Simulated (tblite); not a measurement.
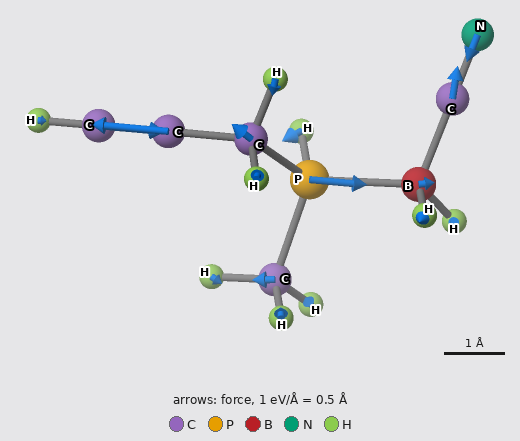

Starting geometry of C5H9BNP with the computed forces as blue arrows. The picture is a ball-and-stick view, seen at a tilt.

Computed with tblite 0.8.0, GFN2-xTB geometry optimisation, gas phase. 

### Is this structure relaxed? If not, where do the atoms go?

It isn't relaxed: the largest force vector, on a C atom, is 2.69 eV/Å. The final displacements have little in common with the starting forces (cosine between the two patterns 0.16). Over 82 geometry steps the energy falls by 0.333 eV. The N atom moves most after the best rigid fit: 0.51 Å. Largest moves by element: N 0.51 Å, H 0.32 Å, C 0.20 Å, B 0.18 Å, P 0.17 Å. Near-neighbour distances that change, for instance: C–P 1.810 → 1.843 Å, C–C 1.222 → 1.197 Å, B–P 1.896 → 1.920 Å, C–H 1.116 → 1.096 Å. Bond angles that change, for instance: C–P–H 109.8° → 99.8°, C–P–B 109.1° → 118.8°, B–P–H 109.1° → 118.1°.
